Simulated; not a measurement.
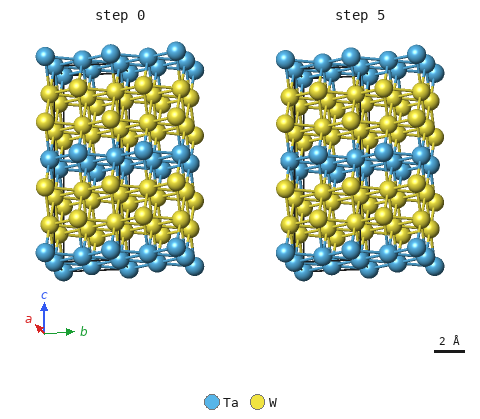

The structure of a crystal of TaW2 (a generated structure, set up in Fmmm) (coarse preliminary run) before (left) and after (right) a relaxation, at one scale.

Style: ball-and-stick. Shown: the conventional cell (4 times the calculation's cell), repeated 2 × 2 × 1 with one cell outlined, from a free direction. Lengths and directions refer to the drawn axes.

These are results of DFT PBE, scalar-relativistic, plane waves, PAW, not measurements. Settings: plane-wave cutoff 420 eV; k-point mesh 6 × 6 × 6; occupations gaussian; smearing width 0.1 eV; no spin polarisation; cell and atoms relaxed; force threshold 0.04 eV/Å; at most 70 steps.

Q: What changed between the two?

A: The largest moves relative to the cell, 0.032 Å, are those of W atoms. Ta stays in place. The volume changes by −2.4 %, with a 3.248 → 3.216 Å (−1.0 %), b 4.594 → 4.599 Å (+0.1 %), c 13.782 → 13.574 Å (−1.5 %). Among the contacts that change: W–W 2.813 → 2.724 Å, W–W 3.248 → 3.182 Å, W–W 3.248 → 3.216 Å, Ta–Ta 3.248 → 3.216 Å. The space group stays Fmmm (No. 69). Over 3 accepted moves (5 points after the start) the energy falls by 51.5 meV per cell of the calculation. Largest force component: 0.66 eV/Å at the start, 0.0043 eV/Å at the end. The pressure goes from −6.29 to 0.00 GPa. The line search rejected the trial step at point 1 of the run. At 1 point the geometry stayed and the basis and grid were re-selected for the new cell (energy shift of 0.5 meV per cell of the calculation at most each time). The run took 20 s on 1 thread of Arm Neoverse V2 (shared host), peak memory 0.35 GiB.

Limits of the set-up: the k-point mesh is coarse for a cell with partly filled bands.
